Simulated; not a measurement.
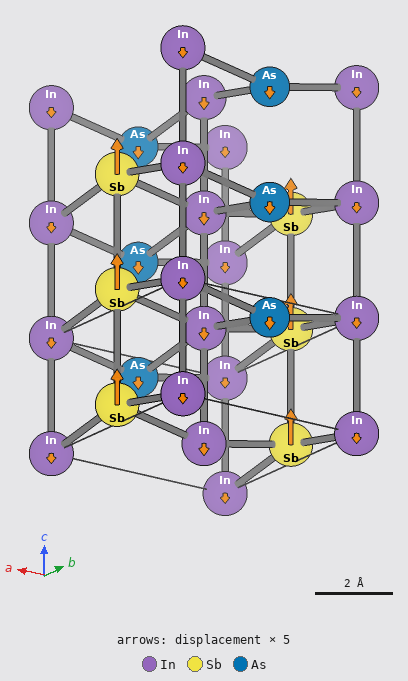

This is a relaxation of a crystal of In2SbAs (a generated structure, set up in Pmm2) (coarse preliminary run). The starting structure is drawn; orange arrows show the displacements (the part carried along by the change of the cell is left out), 5 times their true length.

Style: ball-and-stick. Shown: the cell of the calculation, repeated 1 × 1 × 3 with one cell outlined, from a free direction.

Method: DFT PBE, scalar-relativistic, plane waves, PAW. (plane-wave cutoff 420 eV; k-point mesh 4 × 4 × 6; occupations gaussian; smearing width 0.1 eV; no spin polarisation; cell and atoms relaxed; force threshold 0.04 eV/Å; at most 70 steps)

**Which element moves most?**

Antimony: up to 0.20 Å, against 0.07 Å for arsenic.

**What happened in the run?**

Over 3 accepted moves (5 points after the start) the energy falls by 0.383 eV per cell of the calculation. Largest force component: 0.42 eV/Å at the start, 0.014 eV/Å at the end. Pressure: 1.86 GPa at the start and 0.09 GPa at the end. The line search rejected the trial step at point 2 of the run. At 1 point the geometry stayed and the basis and grid were re-selected for the new cell (energy shift of 0.2 meV per cell of the calculation at most each time). The Sb atom moves most relative to the cell: 0.20 Å along +c. By element the largest moves are Sb 0.20 Å, As 0.07 Å, In 0.07 Å. The volume changes by +0.3 %, with a 5.563 → 5.905 Å (+6.1 %), b 5.932 → 5.983 Å (+0.9 %), c 3.181 → 2.981 Å (−6.3 %). Near-neighbour distances that change, for instance: In–Sb 2.831 → 3.050 Å, In–In 3.181 → 2.981 Å, Sb–Sb 3.181 → 2.981 Å, As–In 2.831 → 2.995 Å. Bond angles that change, for instance: Sb–In–Sb 159.9° → 151.8°, In–Sb–In 159.9° → 151.8°, In–Sb–In 158.6° → 151.0°. The space group stays Pmm2 (No. 25). The run took 2.7 min on 1 thread of Intel(R) Xeon(R) Processor @ 2.50GHz (Skylake/Cascade Lake), with other jobs on the host, peak memory 0.45 GiB.
